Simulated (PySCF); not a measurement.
C₇H₁₃, doublet, SMILES `CC(C)C1[CH]CC1`.

PySCF calculation, ωB97X/def2-SVP, gas phase; geometry: GFN2-xTB. No frequency check shows the geometry to be a minimum. The stability of the open-shell solution wasn't checked. GFN2-xTB doesn't know the spin state, so this open-shell geometry is rough.

Geometry (Å), atoms numbered from 1:

```
C1       1.8441    1.2463   -0.0081
C2       1.0308   -0.0001    0.3296
C3       1.8377   -1.2614    0.0366
C4      -0.2861   -0.0089   -0.4696
C5      -1.2755   -1.0626   -0.1351
C6      -2.3304   -0.1043    0.2665
C7      -1.3450    1.0375   -0.0498
H8       1.2681    2.1488    0.1814
H9       2.1313    1.2376   -1.0578
H10      2.7492    1.2839    0.5943
H11      0.7803    0.0165    1.3960
H12      2.7628   -1.2620    0.6092
H13      1.2690   -2.1492    0.3003
H14      2.0884   -1.3145   -1.0210
H15     -0.0205    0.0367   -1.5352
H16     -1.2661   -2.1300   -0.2226
H17     -3.2377   -0.1176   -0.3475
H18     -2.6516   -0.1626    1.3124
H19     -1.6656    1.7036   -0.8474
H20     -1.0615    1.6297    0.8172
```

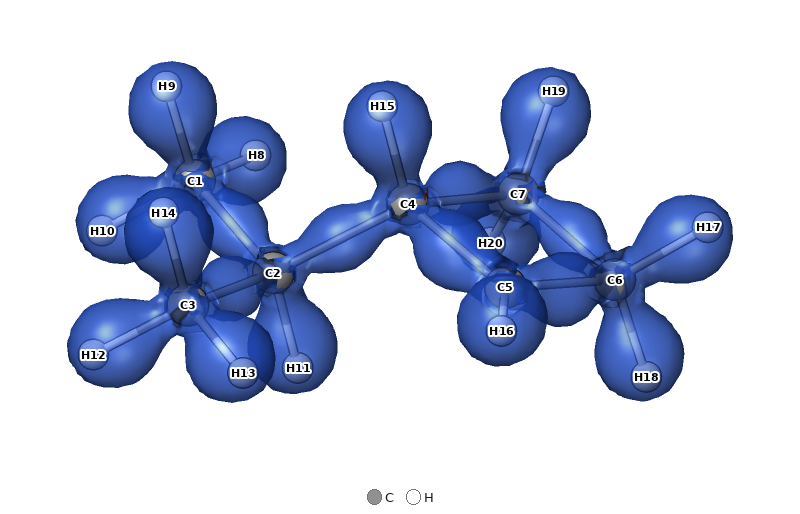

Deformation density (molecule less spherical, spin-averaged free atoms at the same positions), surfaces at ±0.22 e/Å³; blue: gain, red: loss.

### Describe the bonding that the map shows.

The five largest and four smallest: C5–H16: +0.72 e/Å³ at the bond critical point (bond length 1.07 Å, Mayer order 1.0). C7–H19: +0.70 e/Å³ at the bond critical point (bond length 1.09 Å, Mayer order 0.9). C7–H20: +0.69 e/Å³ at the bond critical point (bond length 1.09 Å, Mayer order 0.9). C2–H11: +0.69 e/Å³ at the bond critical point (bond length 1.09 Å, Mayer order 0.9). C3–H13: +0.69 e/Å³ at the bond critical point (bond length 1.09 Å, Mayer order 1.0). C1–C2: +0.46 e/Å³ at the bond critical point (bond length 1.53 Å, Mayer order 1.1). C2–C4: +0.45 e/Å³ at the bond critical point (bond length 1.54 Å, Mayer order 1.0). C4–C7: +0.44 e/Å³ at the bond critical point (bond length 1.55 Å, Mayer order 1.1). C6–C7: +0.44 e/Å³ at the bond critical point (bond length 1.54 Å, Mayer order 1.1). In all, 4.4 electrons gather in the regions of gain relative to the promolecule.

### Where do the Hirshfeld charges lie?

The highest Hirshfeld charge is on H10 (+0.04 e), the lowest on C1 (−0.12 e).

Run time: the PySCF run behind this (20 atoms in its input) needed 1.9 min of wall time on one thread of AMD EPYC (Zen 3). The host was shared, so the time is rough.
